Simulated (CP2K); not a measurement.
**BF (SMILES [B]F): PBE/TZV2P-MOLOPT-PBE-GTH (core potential)**

Aim: the energy change on altering one bond length of BF at PBE/TZV2P-MOLOPT-PBE-GTH (core potential), from 2 runs. 

The calculation is run with CP2K 2026.2.

## (1) Starting point

BF has 2 atoms, charge 0, and is taken as a singlet. SMILES: `[B]F`. The coordinates come from a PBE0-D4/def2-TZVP relaxation.

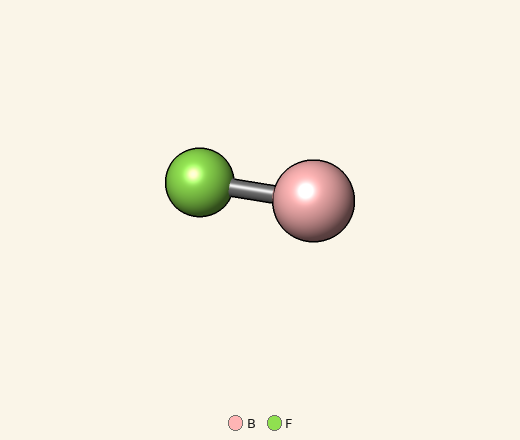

The structure, seen from a chosen angle (boron pink, fluorine green).

## (2) A single-point energy at PBE/TZV2P-MOLOPT-PBE-GTH (core potential)

job.inp reads:

```
&GLOBAL
   PROJECT_NAME job
   RUN_TYPE ENERGY
   PRINT_LEVEL MEDIUM
&END GLOBAL

&FORCE_EVAL
   METHOD QUICKSTEP
   &DFT
      BASIS_SET_FILE_NAME BASIS_MOLOPT_UZH
      POTENTIAL_FILE_NAME POTENTIAL_UZH
      &QS
         METHOD GPW
         EPS_DEFAULT 1.0E-10
      &END QS
      # plane-wave cutoff in Ry
      &MGRID
         CUTOFF 400
         REL_CUTOFF 50
         NGRIDS 4
      &END MGRID
      &POISSON
         PERIODIC NONE
         POISSON_SOLVER WAVELET
      &END POISSON
      # SCF settings
      &SCF
         SCF_GUESS ATOMIC
         EPS_SCF 1.0E-06
         MAX_SCF 30
         &OT
            MINIMIZER DIIS
            PRECONDITIONER FULL_ALL
         &END OT
         &OUTER_SCF
            EPS_SCF 1.0E-06
            MAX_SCF 8
         &END OUTER_SCF
      &END SCF
      &XC
         &XC_FUNCTIONAL PBE
         &END XC_FUNCTIONAL
      &END XC
      &PRINT
         &MOMENTS
            PERIODIC F
            REFERENCE COM
            MAX_MOMENT 1
         &END MOMENTS
         &MO_CUBES
            NLUMO 5
            NHOMO -1
            WRITE_CUBE F
         &END MO_CUBES
         &HIRSHFELD OFF
         &END HIRSHFELD
      &END PRINT
   &END DFT
   &SUBSYS
      &CELL
         ABC 11.3 11.3 11.3
         PERIODIC NONE
      &END CELL
      &COORD
         B      0.000000     0.000000    -0.009350
         F      0.000000     0.000000     1.253740
      &END COORD
      &TOPOLOGY
         &CENTER_COORDINATES
         &END CENTER_COORDINATES
      &END TOPOLOGY
      &KIND B
         BASIS_SET TZV2P-MOLOPT-PBE-GTH-q3
         POTENTIAL GTH-PBE-q3
      &END KIND
      &KIND F
         BASIS_SET TZV2P-MOLOPT-PBE-GTH-q7
         POTENTIAL GTH-PBE-q7
      &END KIND
   &END SUBSYS
&END FORCE_EVAL
```

Launch:

```console
OMP_NUM_THREADS=1 cp2k.psmp -i job.inp -o job.out
```

Output:

```text
CP2K| version string:                                       CP2K version 2026.2
[...]
 GLOBAL| Method name                                                        CP2K
[...]
 GLOBAL| Run type                                                         ENERGY
[...]
 DFT| Spin restricted Kohn-Sham (RKS) calculation                            RKS
 DFT| Multiplicity                                                             1
[...]
 DFT| Charge                                                                   0
[...]
 FUNCTIONAL| PBE:
 QS| Method:                                                                 GPW
[...]
 QS| Density cutoff [a.u.]:                                                200.0
[...]
 QS| Relative density cutoff [a.u.]:                                        25.0
[...]
                             - Atoms:                                          2
[...]
                             - Spherical basis functions:                     58
[...]
 Number of electrons:                                                         10
[...]
     1 OT DIIS     0.15E+00    2.7     0.40225951       -25.5635283946 -2.56E+01
[...]
    21 OT DIIS     0.15E+00    2.2     0.00000093       -27.0179301644 -1.30E-10
  *** SCF run converged in    21 steps ***
[...]
  Overlap energy of the core charge distribution:               0.00000357234446
  Self energy of the core charge distribution:                -70.40768199612944
  Core Hamiltonian energy:                                     19.88707923575066
  Hartree energy:                                              29.09265385379118
  Exchange-correlation energy:                                 -5.58998483015792
  Total energy:                                               -27.01793016440106
[...]
                     Mulliken Population Analysis
 #  Atom  Element  Kind  Atomic population                           Net charge
       1     B        1          2.844186                              0.155814
       2     F        2          7.155814                             -0.155814
 # Total charge                             10.000000                  0.000000
[...]
  Dipole moment [Debye]
    X= -0.9709210E-06 Y= -0.6763470E-05 Z=  0.1074465E+01  Total=      1.0744647
[...]
 WARNING : did not converge in ot_eigensolver
 number of iterations          299  exceeded maximum
 current gradient / target gradient   1.3196387283983476E-003  /    1.0000000000000001E-005
[...]
 HOMO - LUMO gap [eV] :    4.686414
 ENERGY| Total FORCE_EVAL ( QS ) energy [hartree]            -27.017930164401058
[...]
```

Wall time 49 s (1 thread of Arm Neoverse V1, shared host); peak memory 0.91 GiB.

## (3) The distorted shape, same level

mol.inp reads:

```
&GLOBAL
   PROJECT_NAME mol
   RUN_TYPE ENERGY
   PRINT_LEVEL MEDIUM
&END GLOBAL

&FORCE_EVAL
   METHOD Quickstep
   &DFT
      BASIS_SET_FILE_NAME BASIS_MOLOPT_UZH
      POTENTIAL_FILE_NAME POTENTIAL_UZH
      &QS
         METHOD GPW
         EPS_DEFAULT 1.0E-10
      &END QS
      &MGRID
         CUTOFF 400
         REL_CUTOFF 50
         NGRIDS 4
      &END MGRID
      &POISSON
         PERIODIC NONE
         POISSON_SOLVER WAVELET
      &END POISSON
      &SCF
         SCF_GUESS ATOMIC
         EPS_SCF 1.0E-06
         MAX_SCF 150
         ADDED_MOS 3
         &DIAGONALIZATION
            ALGORITHM STANDARD
         &END DIAGONALIZATION
         &MIXING
            METHOD DIRECT_P_MIXING
            ALPHA 0.4
         &END MIXING
      &END SCF
      &XC
         &XC_FUNCTIONAL PBE
         &END XC_FUNCTIONAL
      &END XC
      &PRINT
         &MOMENTS
            PERIODIC F
            REFERENCE COM
            MAX_MOMENT 1
         &END MOMENTS
         &MO ON
            ENERGIES T
            OCCUPATION_NUMBERS T
            NDIGITS 6
            &EACH
               QS_SCF 0
            &END EACH
            ADD_LAST NUMERIC
         &END MO
         &HIRSHFELD OFF
         &END HIRSHFELD
      &END PRINT
   &END DFT
   &SUBSYS
      &CELL
         ABC 11.5 11.5 11.5
         PERIODIC NONE
      &END CELL
      &COORD
         B      5.750000     5.750000     5.023700
         F      5.750000     5.750000     6.476300
      &END COORD
      &KIND B
         BASIS_SET TZV2P-MOLOPT-PBE-GTH-q3
         POTENTIAL GTH-PBE-q3
      &END KIND
      &KIND F
         BASIS_SET TZV2P-MOLOPT-PBE-GTH-q7
         POTENTIAL GTH-PBE-q7
      &END KIND
   &END SUBSYS
&END FORCE_EVAL
```

Launch:

```console
OMP_NUM_THREADS=1 cp2k.psmp -i mol.inp > mol.out 2>&1
```

Output:

```text
CP2K| version string:                                       CP2K version 2026.2
[...]
 GLOBAL| Method name                                                        CP2K
[...]
 GLOBAL| Run type                                                         ENERGY
[...]
 DFT| Spin restricted Kohn-Sham (RKS) calculation                            RKS
 DFT| Multiplicity                                                             1
[...]
 DFT| Charge                                                                   0
[...]
 FUNCTIONAL| PBE:
 QS| Method:                                                                 GPW
[...]
 QS| Density cutoff [a.u.]:                                                200.0
[...]
 QS| Relative density cutoff [a.u.]:                                        25.0
[...]
                             - Atoms:                                          2
[...]
                             - Spherical basis functions:                     58
[...]
 Number of electrons:                                                         10
[...]
     1 P_Mix/Diag. 0.40E+00    3.0     0.45421912       -26.8775442338 -2.69E+01
[...]
    13 DIIS/Diag.  0.21E-06    2.5     0.00000008       -27.0019390049 -4.09E-12
  *** SCF run converged in    13 steps ***
[...]
  Overlap energy of the core charge distribution:               0.00000004337777
  Self energy of the core charge distribution:                -70.40768199612944
  Core Hamiltonian energy:                                     19.59802933745471
  Hartree energy:                                              29.32633955187882
  Exchange-correlation energy:                                 -5.51862594145813
  Total energy:                                               -27.00193900487628
[...]
                     Mulliken Population Analysis
 #  Atom  Element  Kind  Atomic population                           Net charge
       1     B        1          2.705961                              0.294039
       2     F        2          7.294039                             -0.294039
 # Total charge                             10.000000                 -0.000000
[...]
  Dipole moment [Debye]
    X= -0.1399253E-10 Y= -0.1399135E-10 Z=  0.8394253E-01  Total=      0.0839425
 ENERGY| Total FORCE_EVAL ( QS ) energy [hartree]            -27.001939004876281
[...]
```

Wall time 35 s (1 thread of Arm Neoverse V1, shared host); peak memory 1.1 GiB.

## (4) Results

At PBE/TZV2P-MOLOPT-PBE-GTH (core potential):

| quantity | value |
| --- | --- |
| first shape: total energy | -27.01793 Eh |
| first shape: dipole moment | 1.07 D |
| first shape: HOMO energy | -6.71 eV |
| first shape: LUMO energy | -2.03 eV |
| first shape: HOMO–LUMO gap | 4.69 eV |
| distorted shape: total energy | -27.00194 Eh |
| distorted shape: dipole moment | 0.08 D |
| distorted shape: HOMO energy | -7.31 eV |
| distorted shape: LUMO energy | -2.87 eV |
| distorted shape: HOMO–LUMO gap | 4.45 eV |
| energy change with the B1–F2 bond stretched from 1.263 to 1.453 Å | 0.435 eV |

With the B1–F2 bond stretched from 1.263 to 1.453 Å the energy rises by 0.44 eV (42.0 kJ/mol). The first shape isn't relaxed at this level, so the change isn't measured from a minimum.
